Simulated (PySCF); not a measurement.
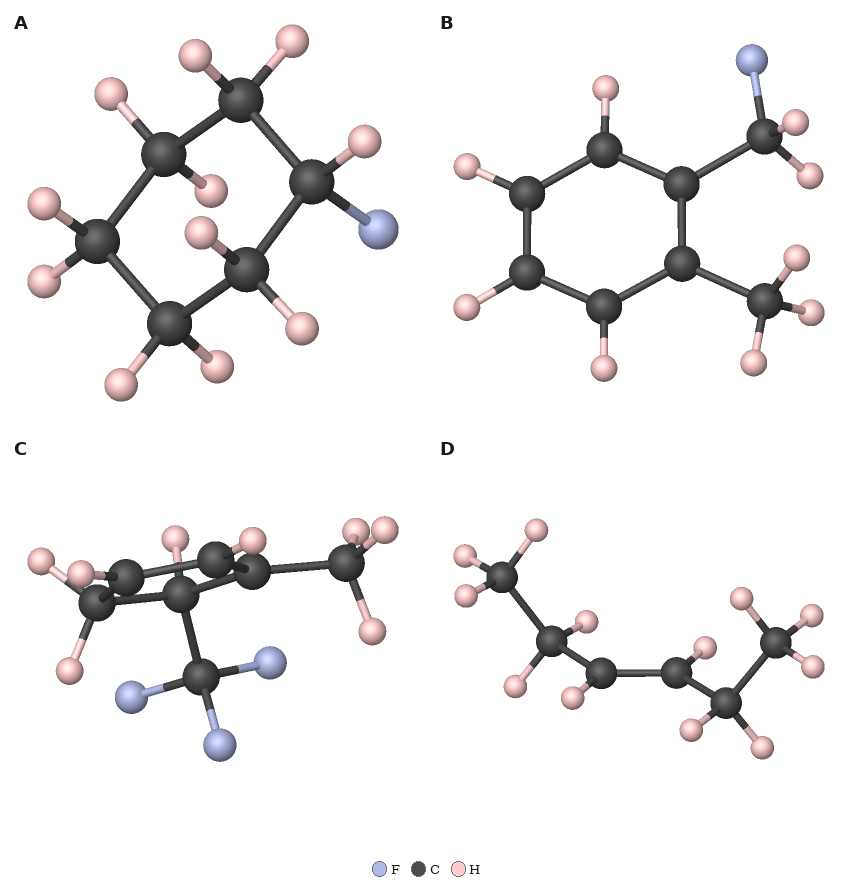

Source: calculation with PySCF.

```xyz
18
charge 0, multiplicity 1
F     1.7776   -0.2726    1.1780
C     1.4277   -0.0578   -0.1498
C     0.5699   -1.2217   -0.6142
C    -0.7633   -1.2645    0.1261
C    -1.5053    0.0640    0.0119
C    -0.6388    1.2224    0.4976
C     0.6943    1.2686   -0.2427
H     2.3693   -0.0191   -0.7252
H     1.1304   -2.1595   -0.4746
H     0.4001   -1.1091   -1.6992
H    -0.5672   -1.4820    1.1894
H    -1.3825   -2.0918   -0.2553
H    -2.4488    0.0264    0.5796
H    -1.7852    0.2357   -1.0440
H    -1.1688    2.1812    0.3838
H    -0.4371    1.0994    1.5750
H     0.5300    1.4946   -1.3108
H     1.3415    2.0655    0.1561
```

### Which panel shows the molecule in this file?

A. The file holds C6H11F, `FC1CCCCC1`.

Timing: 4 timed runs behind this (inputs of 18 atoms) took 49 s to 3.4 min of wall time each, on one thread (processor not recorded).
